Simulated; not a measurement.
The input:

```
crystal:
  lattice:
    - [3.4189038179, 2.5e-09, 0.0]
    - [-1.7094519111, 2.9608575581, 0.0]
    - [0.0, 0.0, 20.377658834]
  atoms:
    - { symbol: Sr, position: [0.0, 0.0, 0.0] }
    - { symbol: Sr, position: [0.0, 0.0, 0.5] }
    - { symbol: Sn, position: [0.6666666667, 0.3333333333, 0.8574431429] }
    - { symbol: Sn, position: [0.3333333333, 0.6666666667, 0.1425568571] }
    - { symbol: Sn, position: [0.3333333333, 0.6666666667, 0.3574431429] }
    - { symbol: Sn, position: [0.6666666667, 0.3333333333, 0.6425568571] }
    - { symbol: "N", position: [0.6666666667, 0.3333333333, 0.4172404811] }
    - { symbol: "N", position: [0.3333333333, 0.6666666667, 0.5827595189] }
    - { symbol: "N", position: [0.3333333333, 0.6666666667, 0.9172404811] }
    - { symbol: "N", position: [0.6666666667, 0.3333333333, 0.0827595189] }
kpoints:
  mp_grid: { grid: [12, 12, 2] }
  band_path:
    path:
      - [0.0, 0.0, 0.0]
      - [0.5, 0.0, 0.0]
      - [0.3333333333, 0.3333333333, 0.0]
      - [0.0, 0.0, 0.5]
      - [0.5, 0.0, 0.5]
      - [0.3333333333, 0.3333333333, 0.5]
    npoints: 1
hamiltonian:
  xc: r2scan
  dispersion: rvv10
scf:
  occupations: { method: fermi_dirac, width: 0.03 }
  n_extra_bands: 6
output:
  forces: true
  stress: true
  eigenvalues: true
```

Launched with:
```bash
dft run input.yaml --threads 4 --pin off --max-ram 4608MiB --backend cpu --events-out ev --progress --plain --runs-dir out
```

Predict the main features of the density of states.

There is a gap; over the k points computed it is 1.46 eV (direct among those points). The upper group of valence states starts about 4.3 eV under the valence-band top, with a gap beneath it; it holds about 24 electrons a cell. Within the window shown, the tallest peak of the filled states lies 6.4 eV under the valence-band top, at about 17 states per eV and cell.

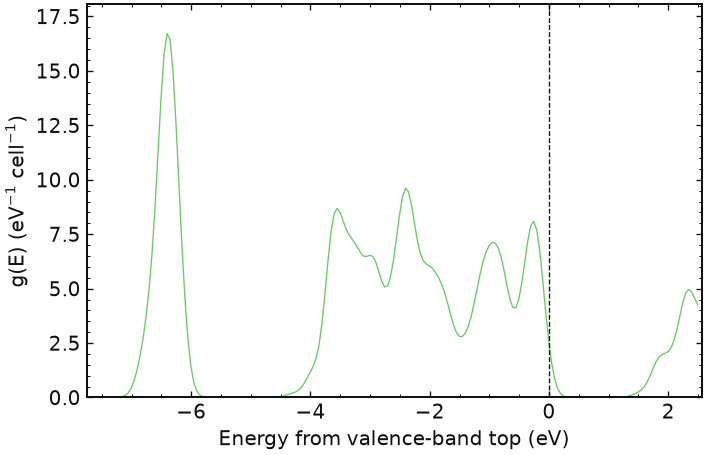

Density of states. Energies are counted from the top of the valence band. The curve is built from the levels of the k mesh with Gaussians 0.3 eV wide, which also blur the band edges.

The r2SCAN+rVV10 single point behind this (10 atoms in its input) needed 26 s of wall time on 4 threads of Arm Neoverse V1. The host was shared with other jobs. The program was a development build.
